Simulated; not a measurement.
# How many bands does the GW gap of Ba2ClF3 (P-3m1) need?

Aim: see how the G0W0 gap of Ba2ClF3 (P-3m1) on LDA moves with empty bands and screening cutoff, and what each rung costs.

Program: an electronic-structure code. Level of theory: G0W0 on LDA, plane waves, PAW. Results are calculated unless marked as measured.

## 1. The structure

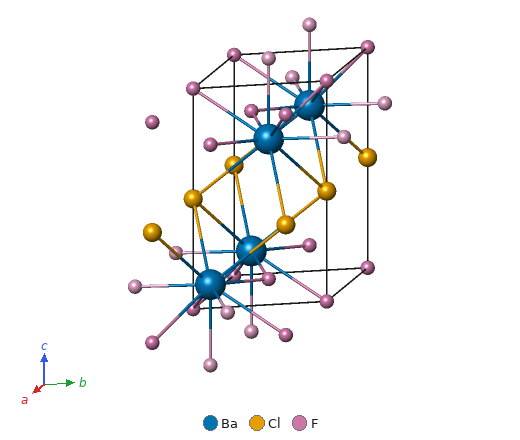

The cell as given, slightly off an axis (barium blue, chlorine orange, fluorine pink). 2×1×1 cells are drawn. Bonds to atoms that aren't drawn are left out. Some periodic images of atoms are drawn too.

The cell and positions are those that the Materials Project relaxed with its own functionals (PBE, PBE+U or r2SCAN), kept fixed. Spin-orbit coupling is left out unless a step names it. The default PAW set here is soft_2. Its files were made with PBE.

## 2. 56 empty bands, screening to 33 eV

G0W0 replaces the xc potential by the self-energy, built once from these orbitals. Only a window of levels is corrected, while the sums run over the empty bands that the input names.

Input file input.yaml:

```yaml
crystal:
  lattice:
    - [4.4976579259, 0.0, 0.0]
    - [-2.248828963, 3.8950860214, 0.0]
    - [0.0, 0.0, 7.500756]
  atoms:
    - { symbol: Ba, position: [0.66666667, 0.33333333, 0.201239] }
    - { symbol: Ba, position: [0.33333333, 0.66666667, 0.798761] }
    - { symbol: Cl, position: [0.0, 0.0, 0.5] }
    - { symbol: F, position: [0.0, 0.0, 0.0] }
    - { symbol: F, position: [0.66666667, 0.33333333, 0.835733] }
    - { symbol: F, position: [0.33333333, 0.66666667, 0.164267] }
kpoints:
  mp_grid: { grid: [6, 6, 2] }
hamiltonian:
  xc: lda
scf:
  occupations: { method: fixed }
gw:
  n_empty_bands: 56
  ecut_chi: 33
  qp_bands: [v2, c2]
  qp_kpoints: band_edges
  screening: { model: contour_deformation }
```

Started as:

```bash
$ dft run input.yaml --threads 8 --pin off --max-ram 18432MiB --backend cpu --events-out ev --progress --plain --runs-dir out
```

Numbers of over 12 decimals in the logs are rounded to 6 here.

The program printed:

```text
Engine: dft, aarch64-unknown-linux-gnu
Pseudopotentials: kind: paw
Pseudopotential: Ba, paw, valence charge 10, recommended cutoff 420 eV (normal), Ba.paw
Pseudopotential: Cl, paw, valence charge 7, recommended cutoff 420 eV (normal), Cl.paw
Pseudopotential: F, paw, valence charge 7, recommended cutoff 420 eV (normal), F.paw
Functional definition: SPW92
  exchange = slater_x
  correlation = pw_c
Crystal: 6 atoms, lattice volume = 131.404 Å³
Basis set: ecut = 420 eV, 2575 PW (Γ)
Bands: 30, of which v1, the nominal top of the filled ones, is band 24 counted from 1 (23 counted from 0)
Symmetry: 12 space group operations
Space group: P-3m1 (ITA 164), of the structure as read, at distance tolerance 5.1e-5 Å
k-points: 14 of 72
Non-local potential: Ba, projectors of the file, l = 0: 3, l = 1: 2, l = 2: 2, l = 3: 2
Non-local potential: Cl, projectors of the file, l = 0: 2, l = 1: 2, l = 2: 2
Non-local potential: F, projectors of the file, l = 0: 2, l = 1: 2, l = 2: 1
PAW form: soft (Blöchl's): semilocal exchange-correlation on the pseudo side does not see the compensation charge
PAW frozen core: Ba, regenerated for the run's functional, and the local potential with it (the file was generated under x = pbe(κ = 0.804, μ = 0.219515), c = pbe(β = 0.066725))
PAW frozen core: Cl, regenerated for the run's functional, and the local potential with it (the file was generated under x = pbe(κ = 0.804, μ = 0.219515), c = pbe(β = 0.066725))
PAW frozen core: F, regenerated for the run's functional, and the local potential with it (the file was generated under x = pbe(κ = 0.804, μ = 0.219515), c = pbe(β = 0.066725))
PAW one-centre angular grid: Ba, 194 points (default); XC on 64 Gauss nodes
PAW one-centre angular grid: Cl, 110 points (default); XC on 64 Gauss nodes
PAW one-centre angular grid: F, 110 points (default); XC on 64 Gauss nodes
Initial density: superposition of atomic densities (neutral atoms: chi_scale 0, normalization atom), corrected by the library's trained network
Initial wavefunctions: pseudopotential atomic-orbital guess
Functional: x = slater, c = lda
SCF iter   1: F=—  HF=-14997.468093 eV  |F-HF|=—  |Δ(HF+E_count)|=         —  Δρ=1.35e-2  dr2=1.85e-1  ethr=1.77e-3  ⟨swp⟩=4.9  Hψ=1799  notcnv=0  defer=40
preconditioner: auto → Resta (q_TF=auto, 2.307 Å⁻¹)  ε∞=3.5  [insulator: Δε(μ)=5.241 eV  Ē_g=13.712 eV  n_scr=22 (ndim 8)  ℏωp=21.5 eV  f_vac=0.049  ε∞_Penn≈3.5]
SCF iter   2: F=—  HF=-14997.418766 eV  |F-HF|=—  |Δ(HF+E_count)|=   4.93e-2  Δρ=4.60e-3  dr2=1.32e-2  ethr=3.85e-4  ⟨swp⟩=2.2  Hψ=880  notcnv=0  defer=53
SCF iter   3: F=—  HF=-14997.415596 eV  |F-HF|=—  |Δ(HF+E_count)|=   3.17e-3  Δρ=1.72e-3  dr2=3.13e-3  ethr=2.75e-5  ⟨swp⟩=2.5  Hψ=716  notcnv=0  defer=56
SCF iter   4: F=—  HF=-14997.414892 eV  |F-HF|=—  |Δ(HF+E_count)|=   7.04e-4  Δρ=5.49e-4  dr2=3.80e-4  ethr=6.52e-6  ⟨swp⟩=3.0  Hψ=606  notcnv=0  defer=56
SCF iter   5: F=—  HF=-14997.414818 eV  |F-HF|=—  |Δ(HF+E_count)|=   7.37e-5  Δρ=2.32e-4  dr2=4.86e-5  ethr=7.92e-7  ⟨swp⟩=2.0  Hψ=683  notcnv=0  defer=56
SCF iter   6: F=—  HF=-14997.414810 eV  |F-HF|=—  |Δ(HF+E_count)|=   8.63e-6  Δρ=5.07e-5  dr2=3.20e-6  ethr=1.01e-7  ⟨swp⟩=2.0  Hψ=705  notcnv=0  defer=31
SCF iter   7: F=—  HF=-14997.414810 eV  |F-HF|=—  |Δ(HF+E_count)|=   5.38e-7  Δρ=1.19e-5  dr2=1.59e-7  ethr=6.66e-9  ⟨swp⟩=2.5  Hψ=700  notcnv=0  defer=31
SCF iter   8: F=-14997.414810 eV  HF=-14997.414810 eV  |F-HF|=2.72e-9  |Δ(HF+E_count)|=   5.07e-9  Δρ=2.04e-6  dr2=6.07e-9  ethr=2.08e-10  ⟨swp⟩=10.6  Hψ=2189  notcnv=0
SCF 1 converged in 8 iterations: F = -14997.414810 eV  dr2 = 6.07e-9
  greatest PAW one-centre occupation: 0.955 electrons in one spin orbital (limit 2), on the Ba atom at site 1 (counted from 0), in its partial waves of l = 0
NSCF: frozen V_eff on 14 k-points
G₀W₀ screening: q 1/14
[... further progress lines ...]
SCF converged after 8 iterations
Free energy (F): -14997.414810 eV
Harris-Foulkes:  -14997.414810 eV  (|F-HF|=2.72e-9)
Internal energy: -14997.414810 eV  (E = F + TS)
E sigma→0 (E₀):  -14997.414810 eV
Fermi energy:    3.564318 eV
--- Per-component energies (eV) ---
  E_band       = -200.906096
  E_kinetic    = 1111.515150
  E_local      = -3046.029744  (includes V_loc(G=0)·N_el)
  E_nonlocal   = 376.411166
  E_hartree    = 1165.200340
  E_xc         = -674.992297
  E_vxc        = -697.735111  (∫ρ·V_xc dr)
  E_paw        = -11302.137006  (= ΣΔE_a)
  E_vpaw       = -275.470395  (= ΣTr[D̂ρ^β])
  E_aug_tail   = 0.006161  (compensation charges beyond the density's cutoff)
  E_ewald      = -2628.483858
  E_core_change = 1.095278  (= ΣΔE_core)
  E_smearing   = -0.000000  (= −TS)
  E_closure    = -0.000000  (closes the sum)
  Σ components = -14997.414810   (vs F -14997.414810, Δ=0.00e0)
--- Band table (eV; the first three rows and the last of 14) ---
  k-point 0: bands = [... 20 lower, 3.1359, 3.5385, 3.5385, 3.5643, 8.9765, 10.4580, 10.6377, 10.6377, ... 2 higher]
  k-point 1: bands = [... 20 lower, 3.2758, 3.2758, 3.4463, 3.4463, 9.7140, 11.0328, 11.3656, 11.4280, ... 2 higher]
  k-point 2: bands = [... 20 lower, 3.1019, 3.2308, 3.4817, 3.5100, 9.4524, 10.7647, 10.8340, 10.8586, ... 2 higher]
  k-point 13: bands = [... 20 lower, 3.1495, 3.1495, 3.2207, 3.2207, 10.8190, 11.2370, 11.2640, 11.2640, ... 2 higher]
--- G₀W₀: contour deformation, 5 samples at zero and on the imaginary axis and 1 off it, 72 q-points, 56 empty bands' worth ---
  eigenvalues of the whole cell's RPA ε∞ on this k-mesh (on a slab, of 1 + 4πα/V) = 2.6156, 2.6607, 2.6607; static W/v taken at q = 0 is 0.379325
  gw.qp_kpoints: band_edges: 14 of 14 stored k-points solved, in 1 pass; an edge of the gap read off the rows below is read off those points alone
    ik  band        ε_KS         Σx   Σc(E_QP)       V_xc       Z   E_QP_lin       E_QP  E_QP is
     0    23      3.5385   -24.6950     3.9314   -19.3456  0.7980     2.0948     2.1206  root
     0    24      3.5643   -25.0355     4.0570   -19.5320  0.7946     2.0901     2.1179  root
     0    25      8.9765    -5.0108    -3.0680    -9.6362  0.8651    10.5525    10.5338  root
     0    26     10.4580    -5.9812    -3.1946   -11.2153  0.8616    12.5321    12.4976  root
     1    23      3.4463   -21.0950     3.2522   -16.7111  0.8045     2.2994     2.3146  root
     1    24      3.4463   -21.0950     3.2522   -16.7111  0.8045     2.2994     2.3146  root
     1    25      9.7140    -5.2274    -3.0045    -9.7724  0.8604    11.2743    11.2545  root
     1    26     11.0328    -7.9075    -3.1468   -13.1426  0.8544    13.1594    13.1210  root
     2    23      3.4817   -24.5739     3.9371   -19.2116  0.7974     2.0302     2.0565  root
     2    24      3.5100   -24.8346     4.0432   -19.3476  0.7941     2.0384     2.0663  root
     2    25      9.4524    -5.3656    -3.0443   -10.0321  0.8616    11.0958    11.0745  root
     2    26     10.7647    -6.4352    -3.1932   -11.7055  0.8586    12.8796    12.8418  root
     3    23      3.3709   -24.9544     4.0723   -19.3962  0.7949     1.8555     1.8852  root
     3    24      3.4055   -21.8941     3.4306   -17.2458  0.8023     2.1697     2.1878  root
     3    25      9.9365    -5.7465    -3.0306   -10.4419  0.8580    11.6251    11.6012  root
     3    26     11.1009    -6.7272    -3.2202   -12.1339  0.8559    13.3316    13.2873  root
     4    23      3.3455   -23.5321     3.8037   -18.3485  0.7972     1.9407     1.9656  root
     4    24      3.3944   -24.8158     4.1135   -19.2220  0.7917     1.8838     1.9140  root
     4    25     10.0419    -5.5144    -3.0334   -10.3344  0.8594    11.8557    11.8284  root
     4    26     10.6587    -6.7301    -3.1909   -11.9895  0.8574    12.7651    12.7270  root
     5    23      3.2459   -24.4181     4.0303   -18.9299  0.7936     1.7592     1.7882  root
     5    24      3.2978   -21.9168     3.4825   -17.1781  0.8009     2.0219     2.0417  root
     5    25     10.2643    -6.2305    -3.0519   -11.1086  0.8563    12.1198    12.0904  root
     5    26     10.9398    -7.5326    -3.1399   -12.8260  0.8523    13.1372    13.0932  root
[...]
12    23      3.2171   -30.6559     5.4277   -23.2250  0.7767     1.1484     1.2139  root
    12    24      3.2955   -24.8955     4.1910   -19.1854  0.7897     1.7437     1.7765  root
    12    25     10.1530    -6.2969    -3.2029   -11.6363  0.8591    12.3288    12.2894  root
    12    26     10.7165    -6.4170    -3.1857   -11.8024  0.8603    12.9587    12.9162  root
    13    23      3.2207   -30.5108     5.3805   -23.1413  0.7776     1.1678     1.2317  root
    13    24      3.2207   -30.5108     5.3805   -23.1413  0.7776     1.1678     1.2317  root
    13    25     10.8190    -7.1400    -3.2523   -12.7128  0.8569    13.1891    13.1394  root
    13    26     11.2370    -6.8080    -3.2425   -12.2354  0.8546    13.4669    13.4217  root
```

Wall time 44 s (8 threads of Arm Neoverse N1, shared host); peak memory 0.56 GiB; 2.8 min of CPU time.

This step gave:

* bands summed: 80
* RPA ε∞ on this mesh (eigenvalues): 2.616, 2.661, 2.661
* plane waves in the screening matrix: 55
* q-points in the mesh: 72
* G0W0 gap on the mesh: 8.219 eV
* k of the valence top: 0, 0, -0.5
* k of the conduction bottom: 0, 0, 0
* starting gap on the mesh: 5.412 eV
* Z at the valence top: 0.8045
* Z at the conduction bottom: 0.8651
* least direct G0W0 gap on the computed points: 8.413 eV

The gap on the mesh goes from 5.41 eV to 8.22 eV, a correction of +2.81 eV, though a band edge has moved to another state.

## 3. 159 empty bands, screening to 66 eV

Another rung: the empty bands reach about as high as the screening cutoff, so the two stay in balance.

Changes to input.yaml since step 2:

```diff
@@ -19,4 +19,4 @@
 gw:
-  n_empty_bands: 56
-  ecut_chi: 33
+  n_empty_bands: 159
+  ecut_chi: 66
   qp_bands: [v2, c2]
```

The program printed:

```text
[...]
Crystal: 6 atoms, lattice volume = 131.404 Å³
Basis set: ecut = 420 eV, 2575 PW (Γ)
Bands: 30, of which v1, the nominal top of the filled ones, is band 24 counted from 1 (23 counted from 0)
Symmetry: 12 space group operations
[...]
k-points: 14 of 72
[...]
SCF iter   1: F=—  HF=-14997.468093 eV  |F-HF|=—  |Δ(HF+E_count)|=         —  Δρ=1.35e-2  dr2=1.85e-1  ethr=1.77e-3  ⟨swp⟩=4.9  Hψ=1799  notcnv=0  defer=40
[...]
SCF iter   8: F=-14997.414810 eV  HF=-14997.414810 eV  |F-HF|=2.72e-9  |Δ(HF+E_count)|=   5.07e-9  Δρ=2.04e-6  dr2=6.07e-9  ethr=2.08e-10  ⟨swp⟩=10.6  Hψ=2189  notcnv=0
SCF 1 converged in 8 iterations: F = -14997.414810 eV  dr2 = 6.07e-9
[...]
NSCF: frozen V_eff on 14 k-points
G₀W₀ screening: q 1/14
[... further progress lines ...]
SCF converged after 8 iterations
Free energy (F): -14997.414810 eV
[...]
Internal energy: -14997.414810 eV  (E = F + TS)
E sigma→0 (E₀):  -14997.414810 eV
Fermi energy:    3.564318 eV
[...]
--- Band table (eV; the first three rows and the last of 14) ---
  k-point 0: bands = [... 20 lower, 3.1359, 3.5385, 3.5385, 3.5643, 8.9765, 10.4580, 10.6377, 10.6377, ... 2 higher]
  k-point 1: bands = [... 20 lower, 3.2758, 3.2758, 3.4463, 3.4463, 9.7140, 11.0328, 11.3656, 11.4280, ... 2 higher]
  k-point 2: bands = [... 20 lower, 3.1019, 3.2308, 3.4817, 3.5100, 9.4524, 10.7647, 10.8340, 10.8586, ... 2 higher]
  k-point 13: bands = [... 20 lower, 3.1495, 3.1495, 3.2207, 3.2207, 10.8190, 11.2370, 11.2640, 11.2640, ... 2 higher]
[...]
0    23      3.5385   -24.6950     3.9934   -19.3456  0.7867     2.1602     2.1826  root
     0    24      3.5643   -25.0355     4.1297   -19.5320  0.7841     2.1671     2.1906  root
     0    25      8.9765    -5.0108    -3.3537    -9.6362  0.8617    10.2598    10.2481  root
     0    26     10.4580    -5.9812    -3.6018   -11.2153  0.8569    12.1108    12.0903  root
     1    23      3.4463   -21.0950     3.0572   -16.7111  0.7953     2.0991     2.1196  root
     1    24      3.4463   -21.0950     3.0572   -16.7111  0.7953     2.0991     2.1196  root
     1    25      9.7140    -5.2274    -3.2636    -9.7724  0.8560    11.0083    10.9954  root
     1    26     11.0328    -7.9075    -3.4960   -13.1426  0.8474    12.7964    12.7718  root
[...]
13    23      3.2207   -30.5108     5.8622   -23.1413  0.7645     1.6804     1.7135  root
    13    24      3.2207   -30.5108     5.8622   -23.1413  0.7645     1.6804     1.7135  root
    13    25     10.8190    -7.1400    -3.7308   -12.7128  0.8506    12.6898    12.6610  root
    13    26     11.2370    -6.8080    -3.6884   -12.2354  0.8473    13.0026    12.9759  root
```

The job ended after 97 s (8 threads; peak memory 1 GiB).

This step gave:

```yaml
bands_summed: 183
rpa_eps_infinity_on_this_mesh_eigenvalues: 2.627, 2.684, 2.684
plane_waves_in_the_screening_matrix: 147
q_points_in_the_mesh: 72
g0w0_gap_on_the_mesh: 8.057 eV
k_of_the_valence_top: 0, 0, 0
k_of_the_conduction_bottom: 0, 0, 0
starting_gap_on_the_mesh: 5.412 eV
z_at_the_valence_top: 0.7841
z_at_the_conduction_bottom: 0.8617
least_direct_g0w0_gap_on_the_computed_points: 8.057 eV
```

Against the run with 6×6×2 mesh, 56 empty bands, screening to 33 eV, the gap moves by −0.16 eV.

## 4. 344 empty bands, screening to 110 eV

Changes to input.yaml since step 3:

```diff
@@ -19,4 +19,4 @@
 gw:
-  n_empty_bands: 159
-  ecut_chi: 66
+  n_empty_bands: 344
+  ecut_chi: 110.0
   qp_bands: [v2, c2]
```

The program printed:

```text
[...]
Crystal: 6 atoms, lattice volume = 131.404 Å³
Basis set: ecut = 420 eV, 2575 PW (Γ)
Bands: 30, of which v1, the nominal top of the filled ones, is band 24 counted from 1 (23 counted from 0)
Symmetry: 12 space group operations
[...]
k-points: 14 of 72
[...]
1    26     11.0328    -7.9075    -3.6360   -13.1426  0.8450    12.6521    12.6318  root
[...]
13    23      3.2207   -30.5108     5.8524   -23.1413  0.7593     1.6704     1.7036  root
    13    24      3.2207   -30.5108     5.8524   -23.1413  0.7593     1.6704     1.7036  root
    13    25     10.8190    -7.1400    -3.9238   -12.7128  0.8485    12.4904    12.4680  root
    13    26     11.2370    -6.8080    -3.8656   -12.2354  0.8454    12.8197    12.7988  root
[key lines of the parts left out:]
SCF converged after 8 iterations
Free energy (F): -14997.414810 eV
Fermi energy:    3.564318 eV
```

Wall time 6.6 min (8 threads); peak memory 2.2 GiB; 23 min of CPU time.

This step gave:

* bands summed: 368
* RPA ε∞ on this mesh (eigenvalues): 2.623, 2.679, 2.679
* plane waves in the screening matrix: 337
* G0W0 gap on the mesh: 8.110 eV
* k of the valence top: 0, 0, 0
* k of the conduction bottom: 0, 0, 0
* starting gap on the mesh: 5.412 eV
* least direct G0W0 gap on the computed points: 8.110 eV

Against the run with 6×6×2 mesh, 159 empty bands, screening to 66 eV, the gap moves by +0.05 eV.

## 5. Changing the k mesh: 3×3×2 mesh, 159 empty bands, screening to 66 eV

A second mesh at equal bands and cutoff isolates the sampling error. Bands and cutoff differ from the step before, so it is read against an earlier run that matches them.

Changes to input.yaml since step 4:

```diff
@@ -13,3 +13,3 @@
 kpoints:
-  mp_grid: { grid: [6, 6, 2] }
+  mp_grid: { grid: [3, 3, 2] }
 hamiltonian:
@@ -19,4 +19,4 @@
 gw:
-  n_empty_bands: 344
-  ecut_chi: 110.0
+  n_empty_bands: 159
+  ecut_chi: 66
   qp_bands: [v2, c2]
```

The program printed:

```text
[...]
Crystal: 6 atoms, lattice volume = 131.404 Å³
Basis set: ecut = 420 eV, 2575 PW (Γ)
Bands: 30, of which v1, the nominal top of the filled ones, is band 24 counted from 1 (23 counted from 0)
Symmetry: 12 space group operations
[...]
k-points: 6 of 18
[...]
1    26     11.0330    -7.8910    -3.5197   -13.1430  0.8461    12.7905    12.7654  root
[...]
5    23      3.2212   -30.5267     5.8785   -23.1376  0.7637     1.6771     1.7107  root
     5    24      3.2212   -30.5267     5.8785   -23.1376  0.7637     1.6771     1.7107  root
     5    25     10.8189    -7.1168    -3.7582   -12.7129  0.8492    12.6861    12.6567  root
     5    26     11.2373    -6.7936    -3.7101   -12.2358  0.8463    12.9962    12.9693  root
[key lines of the parts left out:]
SCF converged after 8 iterations
Free energy (F): -14997.413089 eV
Fermi energy:    3.565812 eV
```

The job ended after 14 s (8 threads; peak memory 0.83 GiB; 59 s of CPU time).

This step gave:

* bands summed: 183
* RPA ε∞ on this mesh (eigenvalues): 2.629, 2.697, 2.697
* plane waves in the screening matrix: 147
* G0W0 gap on the mesh: 8.059 eV
* k of the valence top: 0, 0, 0
* k of the conduction bottom: 0, 0, 0
* starting gap on the mesh: 5.411 eV
* least direct G0W0 gap on the computed points: 8.059 eV

Against the run with 6×6×2 mesh, 159 empty bands, screening to 66 eV, the gap moves by +0.001 eV.

[end of part 1 of 2]

[Paths, hosts, dates, memory and timing lines, banners, echoed tables and standing remarks are left out of the program output.]

[Logs are printed without paths, hosts, clocks, repeated set-up lines and the standing remarks that a program may print on its own settings, such as how far it seeks lower states.]

[Runs of the session that timed out or met a known fault of the program may be left out.]

[Cells called generated may have been cut or substituted from an entry of the Crystallography Open Database or the Materials Project.]

[Hosts, paths, dates, database ids (printed as entryN), source tags and the programs' standing remarks are cut or masked in the printed files.]
